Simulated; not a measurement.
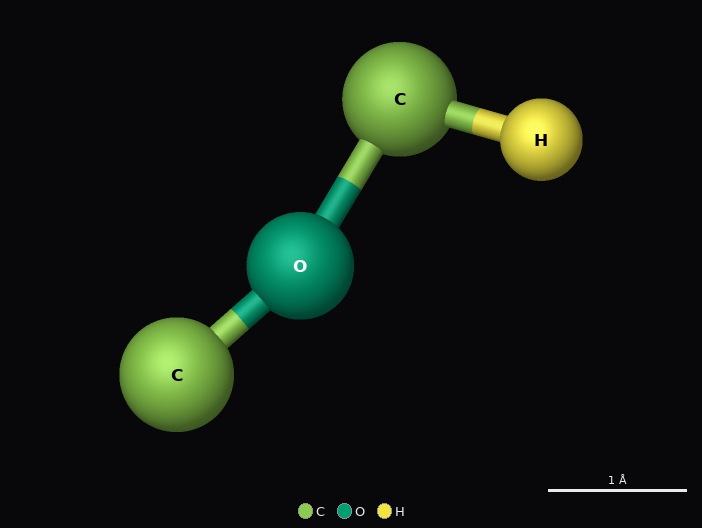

Starting geometry of the run.

Input file:

```yaml
crystal:
  periodic: [false, false, false]
  atoms:
    - {symbol: C, position_ang: [0.904894, -0.102372, 0.321205]}
    - {symbol: C, position_ang: [-1.242670, 0.998659, -0.637383]}
    - {symbol: O, position_ang: [-0.369776, 0.306433, -0.191785]}
    - {symbol: H, position_ang: [0.707552, -1.202720, 0.507963]}
basis:
  gaussian: {orbitals: def2-TZVP}
total_charge: 1
hamiltonian: {xc: pbe0, dispersion: d4}
relax: {f_tol: 0.005, max_steps: 200}
```

It was started with:

```sh
dft run in.yaml --threads 2 --pin off --events-out ev --progress --plain --max-ram 4352MiB
```

Result (its end):

```
mean field -4117.61643954 eV, -151.3196131325 hartree, gradient 9.8e-6 eV, S^2 0.000000; 1 other end points of the search recorded, 0 dependent functions left out
the calculation of the forces begins
reference -4117.61646253 eV, -151.3196139773 hartree; 10, 10 occupied and 89, 89 virtual orbitals, 555 factors
Total energy: -4117.64284861 eV, -151.3205836480 hartree
Atom 0 at     0.935270    -0.110258     0.333005 Å, force    -0.001584     0.002016    -0.000983 eV/Å
Atom 1 at    -1.230168     1.002230    -0.634085 Å, force     0.001677     0.000187     0.000509 eV/Å
Atom 2 at    -0.409323     0.297459    -0.202748 Å, force    -0.000837    -0.000554    -0.000149 eV/Å
Atom 3 at     0.704221    -1.189431     0.503827 Å, force     0.000744    -0.001649     0.000622 eV/Å
Dipole moment:     0.088502    -0.356476     0.110667 e Å
```

The PBE0-D4/def2-TZVP run behind this (4 atoms in its input) took 5 s on 2 threads of Arm Neoverse V2. The host was shared, and the program was a development build.
